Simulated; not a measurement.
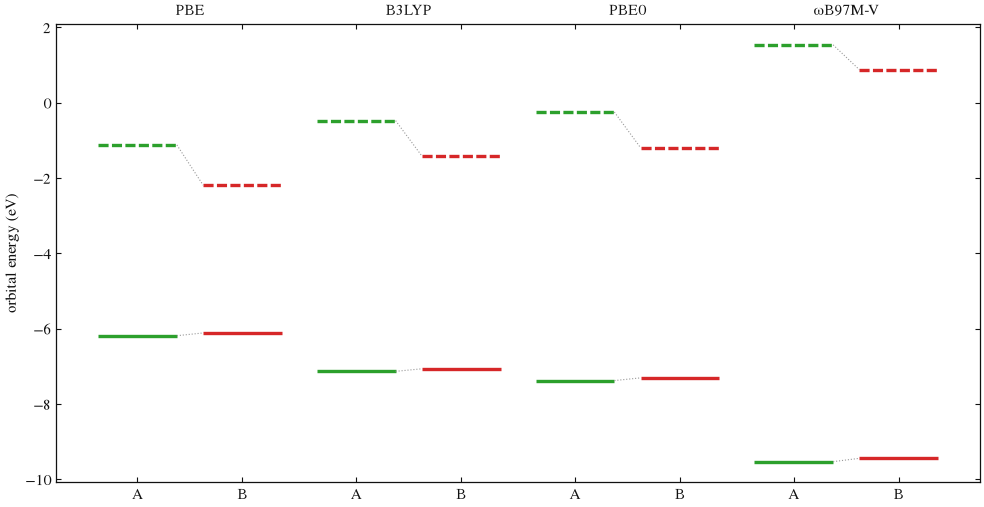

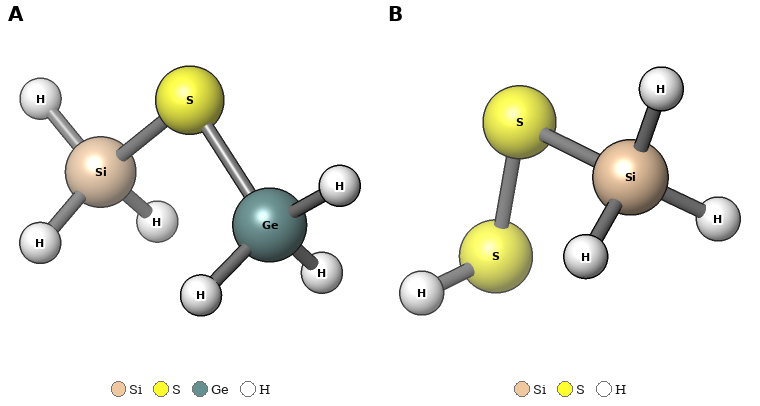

One change: A, GeSiH₆S (SMILES [SiH3][S][GeH3]), becomes B, SiH₄S₂ (SMILES [SiH3]SS). GeH₃ on S is replaced by SH. HOMO (solid) and LUMO (dashed) computed in def2-TZVPP at PBE0-D4/def2-TZVP geometries, both minima by their frequencies, gas phase. Empty levels above zero depend strongly on the basis.

**What does the change do to HOMO and LUMO?**

PBE: the HOMO rises by 0.07 eV, the LUMO falls by 1.07 eV, and the separation goes from 5.06 to 3.93 eV. B3LYP: the HOMO rises by 0.07 eV, the LUMO falls by 0.94 eV, and the separation goes from 6.66 to 5.65 eV. PBE0: the HOMO rises by 0.07 eV, the LUMO falls by 0.95 eV, and the separation goes from 7.13 to 6.11 eV. ωB97M-V: the HOMO rises by 0.09 eV, the LUMO falls by 0.66 eV, and the separation goes from 11.07 to 10.32 eV.

**Do the functionals agree on the effect?**

They agree on the direction for both levels; the HOMO shift lies between 0.07 and 0.09 eV and the LUMO shift between −1.07 and −0.66 eV, while the separations themselves differ by up to 6.4 eV between functionals.
